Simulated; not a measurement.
**Single-point calculation of Y₂Zr**

The run: single-point calculation of Y₂Zr (Fm-3m, 3 atoms in the cell). Method and program: DFT PBE, scalar-relativistic, plane waves, PAW, no spin polarisation.

The structure was made by swapping elements on the sites of another compound; it need not be a known phase. It belongs to a series of runs on one base structure; here: fluorite type (Fm-3m, No. 225). Figures and captions count atoms from 1; the log counts them from 0 in places.

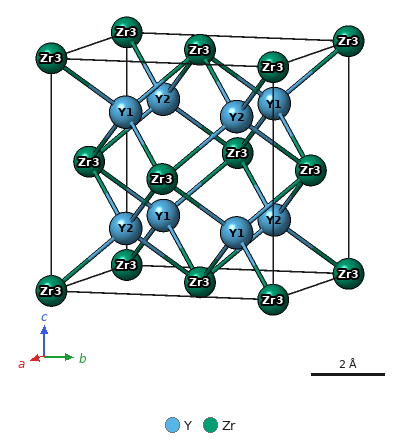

**Figure 1.** The input geometry (ball-and-stick view of the cell 4 times as large as that of the calculation, set on its symmetry axes, seen slightly off an axis; atoms are numbered from 1 in the order of the input). Near neighbours in the crystal (not all of them lie inside the picture): Y has 4 Zr at 2.81 Å; Zr has 8 Y at 2.81 Å.

### Input file
```yaml
crystal:
  lattice:
    - [0.0, 3.2428645903, 3.2428645903]
    - [3.2428645903, 0.0, 3.2428645903]
    - [3.2428645903, 3.2428645903, 0.0]
  atoms:
    - { symbol: "Y", position: [0.25, 0.25, 0.25] }
    - { symbol: "Y", position: [0.75, 0.75, 0.75] }
    - { symbol: Zr, position: [0.0, 0.0, 0.0] }
basis:
  ecutwfc: 420
kpoints:
  mp_grid: { grid: [6, 6, 6] }
hamiltonian:
  xc: pbe
scf:
  occupations: { method: gaussian, width: 0.1 }
  lower_state_search: "off"
output:
  forces: true
  stress: true
  eigenvalues: true
```

Command:
```bash
dft run input.yaml --threads 1 --pin off --max-ram 2560MiB --backend cpu --events-out ev --progress --plain --runs-dir out
```

### Log
```
Engine: dft, aarch64-unknown-linux-gnu
Pseudopotentials: kind: paw
Pseudopotential: Y, paw, valence charge 11, recommended cutoff 420 eV (normal), Y.paw
Pseudopotential: Zr, paw, valence charge 12, recommended cutoff 420 eV (normal), Zr.paw
Functional definition: PBE
  parameter kappa = 0.804
  parameter beta = 0.06672455060314922
  exchange = pbe_x(kappa = kappa, mu = beta*pi^2/3)
  correlation = pbe_c(beta = beta)
Crystal: 3 atoms, lattice volume = 68.205 Å³
Basis set: ecut = 420 eV, 1363 PW (Γ), exchange–correlation on 64×64×64 points (8 copies of the dense FFT grid, shifted against one another)
Bands: 21, of which v1, the nominal top of the filled ones, is band 17 counted from 1 (16 counted from 0)
Symmetry: 48 space group operations
Space group: Fm-3m (ITA 225), of the structure as read, at distance tolerance 4.1e-5 Å
k-points: 16 of 216
Non-local potential: Y, projectors of the file, l = 0: 3, l = 1: 2, l = 2: 2, l = 3: 1
Non-local potential: Zr, projectors of the file, l = 0: 3, l = 1: 2, l = 2: 2, l = 3: 2
PAW form: soft (Blöchl's): semilocal exchange-correlation on the pseudo side does not see the compensation charge
PAW one-centre angular grid: Y, 590 points (default); XC on 64 Gauss nodes
PAW one-centre angular grid: Zr, 590 points (default); XC on 64 Gauss nodes
Initial density: superposition of atomic densities (neutral atoms: chi_scale 0, normalization atom), corrected by the library's trained network
Initial wavefunctions: pseudopotential atomic-orbital guess
Functional: x = pbe(κ = 0.804, μ = 0.2195149727645171), c = pbe(β = 0.06672455060314922)
SCF iter   1: F=—  HF=-11876.542387 eV  |F-HF|=—  |Δ(HF+E_count)|=         —  Δρ=6.01e-3  dr2=1.52e-2  ethr=1.77e-3  ⟨swp⟩=4.3  Hψ=1453  notcnv=0
preconditioner: auto → Kerker (q_TF=auto, 2.429 Å⁻¹)  [metal: Δε(μ)=0.036 eV  Ē_g=2.429 eV  σ=0.100 eV  W_gap=0.20  n_scr=14 (ndim 8)  ℏωp=14.2 eV  f_vac=0.000  D(μ)=7.11/eV (n_scr^D=112)]
SCF iter   2: F=—  HF=-11876.542713 eV  |F-HF|=—  |Δ(HF+E_count)|=   3.26e-4  Δρ=3.55e-3  dr2=3.97e-3  ethr=4.48e-5  ⟨swp⟩=1.2  Hψ=470  notcnv=0
SCF iter   3: F=—  HF=-11876.544239 eV  |F-HF|=—  |Δ(HF+E_count)|=   1.53e-3  Δρ=7.46e-4  dr2=2.96e-4  ethr=1.17e-5  ⟨swp⟩=1.1  Hψ=337  notcnv=0
SCF iter   4: F=—  HF=-11876.544293 eV  |F-HF|=—  |Δ(HF+E_count)|=   5.33e-5  Δρ=1.33e-4  dr2=8.44e-6  ethr=8.71e-7  ⟨swp⟩=2.0  Hψ=411  notcnv=0
SCF iter   5: F=—  HF=-11876.544292 eV  |F-HF|=—  |Δ(HF+E_count)|=   1.20e-6  Δρ=2.12e-5  dr2=4.22e-7  ethr=2.48e-8  ⟨swp⟩=2.7  Hψ=606  notcnv=0
SCF iter   6: F=-11876.544291 eV  HF=-11876.544292 eV  |F-HF|=1.67e-8  |Δ(HF+E_count)|=   2.93e-8  Δρ=5.74e-6  dr2=5.01e-8  ethr=2.94e-10  ⟨swp⟩=5.1  Hψ=1386  notcnv=0
SCF 1 converged in 6 iterations: F = -11876.544291 eV  dr2 = 5.01e-8
  greatest PAW one-centre occupation: 0.997 electrons in one spin orbital (limit 2), on the Zr atom at site 2 (counted from 0), in its partial waves of l = 0
```

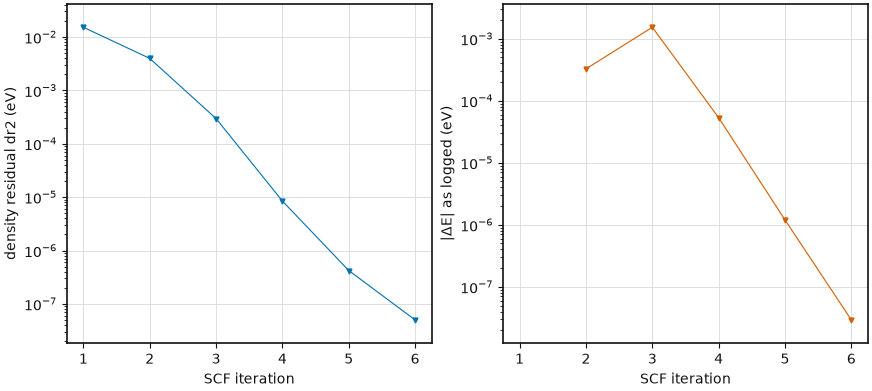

**Figure 2.** Convergence of the self-consistent field: density residual dr2 and size of the energy change against the SCF iteration. The residual falls at every step.

```
SCF converged after 6 iterations
Free energy (F): -11876.544291 eV
Harris-Foulkes:  -11876.544292 eV  (|F-HF|=1.67e-8)
Internal energy: -11876.509279 eV  (E = F + TS)
E sigma→0 (E₀):  -11876.526785 eV
Entropy (-TS):   -0.035013 eV (-11.671 meV/atom)
Fermi energy:    13.779329 eV
--- Per-component energies (eV) ---
  E_band       = -221.209926
  E_kinetic    = 968.965248
  E_local      = -1778.405883  (includes V_loc(G=0)·N_el)
  E_nonlocal   = 189.178587
  E_hartree    = 594.583880
  E_xc         = -515.634035
  E_vxc        = -599.345318  (∫ρ·V_xc dr)
  E_paw        = -8607.793137  (= ΣΔE_a)
  E_vpaw       = -190.776821  (= ΣTr[D̂ρ^β])
  E_aug_tail   = 0.000033  (compensation charges beyond the density's cutoff)
  E_ewald      = -2727.403972
  E_smearing   = -0.035013  (= −TS)
  E_closure    = -0.000000  (closes the sum)
  Σ components = -11876.544291   (vs F -11876.544291, Δ=0.00e0)
--- Forces (eV/Å), atoms counted from 1 ---
  atom   1  Y      0.00000000    -0.00000000     0.00000000
  atom   2  Y     -0.00000000    -0.00000000     0.00000000
  atom   3  Zr    -0.00000000    -0.00000000    -0.00000000
  max |Σ_I F_I| component: 1.85e-17 eV/Å
--- Stress (GPa, compression-positive) ---
       25.565778       0.000000      -0.000000
       -0.000000      25.565778       0.000000
        0.000000       0.000000      25.565778
  P = ⅓ Tr σ = 25.5658 GPa (255.658 kbar)
--- Band table (eV; the first three rows and the last of 16) ---
  k-point 0: bands = ["-33.9715", "-27.7925", "-27.5856", "-12.3456", "-12.3456", "-12.3456", "-8.2503", "-8.2503", "-8.2503", "-7.4845", "-7.4845", "-7.4845", "9.4238", "11.6785", "11.6785", "13.9270", "13.9270", "13.9270", "14.8046", "14.8046", "14.8046"]
  k-point 1: bands = ["-33.9686", "-27.7837", "-27.6016", "-12.3582", "-12.3582", "-12.3451", "-8.1952", "-8.1952", "-8.1491", "-7.5914", "-7.5267", "-7.5267", "9.8942", "11.9112", "11.9112", "13.3734", "13.9527", "13.9527", "14.9094", "14.9094", "15.0225"]
  k-point 2: bands = ["-33.9630", "-27.7543", "-27.6455", "-12.3827", "-12.3827", "-12.3361", "-8.0604", "-8.0604", "-7.9611", "-7.7939", "-7.6360", "-7.6360", "11.0667", "12.5026", "12.5026", "13.1198", "13.8463", "13.8463", "14.1723", "15.3514", "15.3514"]
  k-point 15: bands = ["-33.9564", "-27.7295", "-27.6860", "-12.4622", "-12.4016", "-12.2887", "-8.3770", "-8.0615", "-7.9079", "-7.6720", "-7.5230", "-7.4720", "11.5569", "12.0995", "12.4217", "13.4133", "13.9405", "14.3958", "14.6331", "15.0612", "16.4101"]
```

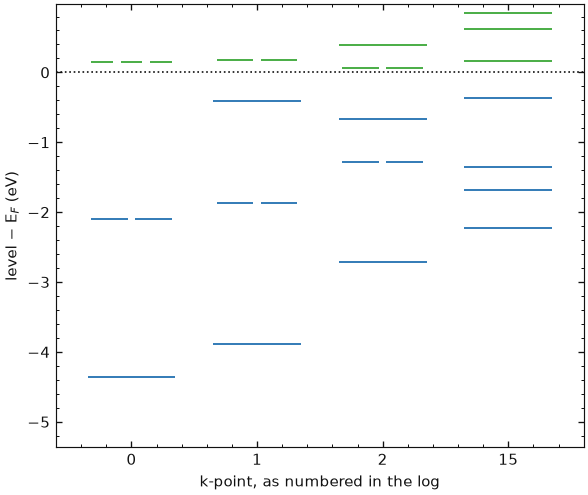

**Figure 3.** Kohn–Sham levels near the Fermi level (dotted) at the few k-points that the log prints; levels within 0.02 eV of each other stand side by side. The system is metallic on the full mesh.

### Key numbers

- outcome: converged
- space group (tolerance 0.01 Å): Fm-3m (225)
- electrons treated: 34
- free energy: −11876.5443 eV
- Fermi energy: 13.779 eV
- gap on the k-point mesh: none (metallic)
- pressure: 25.57 GPa
- largest force (length of the vector): under 0.001 eV/Å
- hardware: 1 thread of Arm Neoverse V1, 112 GiB of memory available, shared host
- wall time: 1.6 s
- peak memory: 0.33 GiB

### Notes

The cell is under a pressure of 26 GPa at this level, so it is not at its equilibrium volume.
